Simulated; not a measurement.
**C2H10Si2: single point in a Gaussian basis, by script**

Wanted for C2H10Si2: a single point in a Gaussian basis.

All numbers are computed with the Python package of the program. Level of theory: r2SCAN/def2-TZVPP.

## 1. The structure

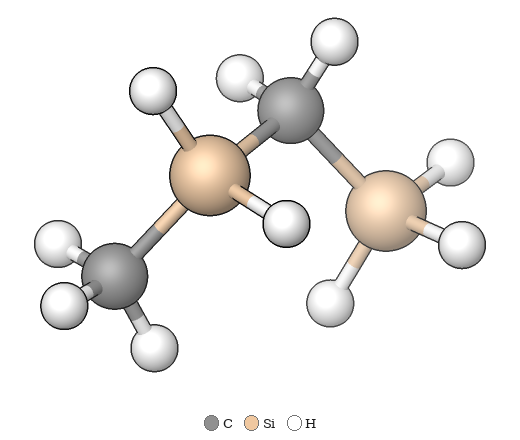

The structure that the script starts from, seen from a chosen angle (carbon grey, silicon light orange, hydrogen white).

The script holds or builds the structure itself.

## 2. The code

Input file c2h10si2.py:

```python
"""Single point of C2H10Si2 in a Gaussian basis."""

import json
import warnings

import dft as az


def main() -> None:
    warnings.simplefilter("ignore", az.DeckWarning)

    system = (
        az.Crystal.molecule()
        .atom("C", (-1.5578, 0.6757, 1.0531))
        .atom("Si", (-0.2854, -0.6204, 0.9474))
        .atom("C", (1.2616, -0.1273, 0.0391))
        .atom("Si", (0.8386, 0.0097, -1.7382))
        .atom("H", (-2.3995, 0.3661, 1.6752))
        .atom("H", (-1.1736, 1.6116, 1.5159))
        .atom("H", (-1.9757, 0.9726, 0.0502))
        .atom("H", (-0.8703, -1.9036, 0.3069))
        .atom("H", (0.1137, -1.0085, 2.2711))
        .atom("H", (2.0307, -0.8931, 0.1825))
        .atom("H", (1.672, 0.7733, 0.445))
        .atom("H", (2.0505, 0.4408, -2.496))
        .atom("H", (-0.192, 0.9965, -1.9493))
        .atom("H", (0.4135, -1.2795, -2.2954))
    )

    base = system.calculation()
    base = base.basis(gaussian="def2-TZVPP")
    base = base.functional("r2scan")
    trace = []
    result = base.session().plan().execute(on_event=trace.append)
    r = result.report
    for event in trace:
        if event["event"] == "mean_field_evaluation" and event["data"]["evaluation"] <= 25:
            print("pass {evaluation:3d}  E = {energy_ev:.6f} eV  gradient {gradient_ev:.1e}".format(**event["data"]))

    for key in ("converged", "free_energy_ev", "reference_energy_ev", "n_frozen", "n_occupied", "n_virtual"):
        print(f"{key:22s} {r[key]}")

    field = r["mean_field"]
    print("<S^2> =", round(abs(field["state"]["spin_squared"]), 4), " all-electron relativity setting:", field["relativity"])
    print("passes:", field["passes"])
    if "symmetry" in field:
        print("occupied orbitals by irrep:", field["symmetry"]["occupied"])
    with open("c2h10si2.json", "w") as handle:
        json.dump({k: r[k] for k in ("free_energy_ev", "reference_energy_ev", "n_occupied", "n_virtual")}, handle, indent=1)


if __name__ == "__main__":
    main()
```

## 3. Launch

Launch:

```
$ python c2h10si2.py
```

The program printed:

```text
pass   1  E = -17978.232808 eV  gradient 7.5e+01
pass   2  E = -17965.721306 eV  gradient 9.5e+01
pass   3  E = -17990.679102 eV  gradient 1.2e+01
pass   4  E = -17991.065000 eV  gradient 5.0e+00
pass   5  E = -17991.122298 eV  gradient 1.6e+00
pass   6  E = -17991.128364 eV  gradient 3.7e-01
pass   7  E = -17991.128412 eV  gradient 3.7e-01
pass   8  E = -17991.129646 eV  gradient 3.8e-01
pass   9  E = -17991.129979 eV  gradient 1.0e-01
pass  10  E = -17991.130009 eV  gradient 2.4e-02
pass  11  E = -17991.084263 eV  gradient 4.0e-01
pass  12  E = -17991.084442 eV  gradient 5.5e-02
pass  13  E = -17991.084448 eV  gradient 1.6e-02
pass  14  E = -17991.084448 eV  gradient 4.2e-03
pass  15  E = -17991.084448 eV  gradient 8.5e-04
pass  16  E = -17991.084448 eV  gradient 9.2e-04
pass  17  E = -17991.084448 eV  gradient 1.4e-04
pass  18  E = -17991.084448 eV  gradient 5.9e-05
pass  19  E = -17991.084448 eV  gradient 5.9e-05
converged              True
free_energy_ev         -17991.084463612533
reference_energy_ev    -17991.084463612533
n_frozen               0
n_occupied             [25, 25]
n_virtual              [261, 261]
<S^2> = 0.0  all-electron relativity setting: none
passes: {'evaluations': 17, 'products': 13}
occupied orbitals by irrep: [{'A': 25}, {'A': 25}]
```

Run time: 17 s. Hardware: 1 thread of Arm Neoverse V1, shared host; peak memory 0.48 GiB.

c2h10si2.json, as written:

```json
{
 "free_energy_ev": -17991.084463612533,
 "reference_energy_ev": -17991.084463612533,
 "n_occupied": [
  25,
  25
 ],
 "n_virtual": [
  261,
  261
 ]
}
```

## 4. Size and end state of the run

From the engine's report, whether the script printed it or not:

```tsv
item	value
SCF cycles in all	19
orbitals	286
total energy (eV)	-17991.08446
```

## 5. Again, from the shell

The engine's input of that run, saved to a file, gives the whole log.

Input file input.yaml:

```yaml
crystal:
  periodic: [false, false, false]
  atoms:
    - { symbol: C, position_ang: [-1.5578, 0.6757, 1.0531] }
    - { symbol: Si, position_ang: [-0.2854, -0.6204, 0.9474] }
    - { symbol: C, position_ang: [1.2616, -0.1273, 0.0391] }
    - { symbol: Si, position_ang: [0.8386, 0.0097, -1.7382] }
    - { symbol: H, position_ang: [-2.3995, 0.3661, 1.6752] }
    - { symbol: H, position_ang: [-1.1736, 1.6116, 1.5159] }
    - { symbol: H, position_ang: [-1.9757, 0.9726, 0.0502] }
    - { symbol: H, position_ang: [-0.8703, -1.9036, 0.3069] }
    - { symbol: H, position_ang: [0.1137, -1.0085, 2.2711] }
    - { symbol: H, position_ang: [2.0307, -0.8931, 0.1825] }
    - { symbol: H, position_ang: [1.672, 0.7733, 0.445] }
    - { symbol: H, position_ang: [2.0505, 0.4408, -2.496] }
    - { symbol: H, position_ang: [-0.192, 0.9965, -1.9493] }
    - { symbol: H, position_ang: [0.4135, -1.2795, -2.2954] }
basis:
  gaussian: { orbitals: def2-TZVPP }
hamiltonian:
  xc: r2scan
```

Launch:

```
$ dft run input.yaml --threads 1 --pin off --max-ram 4096MiB --backend cpu --events-out ev --progress --plain --runs-dir out
```

The program printed:

```text
Warning: RAYON_NUM_THREADS=1 ignored (pool sized by the plan → 1); use --threads N
Engine: dft, aarch64-unknown-linux-gnu
Functional definition: r2SCAN
  parameter k0 = 0.174
  parameter k1 = 0.065
  parameter a1 = 4.9479
  exchange = r2scan_x(k0 = k0, k1 = k1, a1 = a1)
  correlation = r2scan_c
1526 factors; their error is unknown
mean field evaluation 1: about -17978.2328 eV, gradient 7.5e1 eV
mean field evaluation 2: about -17965.7213 eV, gradient 9.5e1 eV
mean field evaluation 4: about -17991.0650 eV, gradient 5.0e0 eV
mean field evaluation 8: about -17991.1296 eV, gradient 3.8e-1 eV
mean field evaluation 16: about -17991.0844 eV, gradient 9.2e-4 eV
mean field -17991.08444819 eV, -661.1601586761 hartree, gradient 5.9e-5 eV, S^2 0.000000; 0 other end points of the search recorded, 0 dependent functions left out
reference -17991.08446361 eV, -661.1601592427 hartree; 25, 25 occupied and 261, 261 virtual orbitals, 1526 factors
Total energy: -17991.08446361 eV, -661.1601592427 hartree
```

Wall time 17 s (1 thread of Arm Neoverse V1, shared host); peak memory 0.42 GiB.

Script and command line differ by 0.000 meV in the energy.

## 6. Outcome

| quantity | value |
| --- | --- |
| total energy | -17991.0845 eV |

The run converged in 19 cycles with 286 orbitals. What to keep in mind:
- The geometry is a force-field or estimated start, not a minimum of this method, and the basis set is short of its limit.
- Early passes use coarser integrals and grids, so their energies can't be compared with the last.
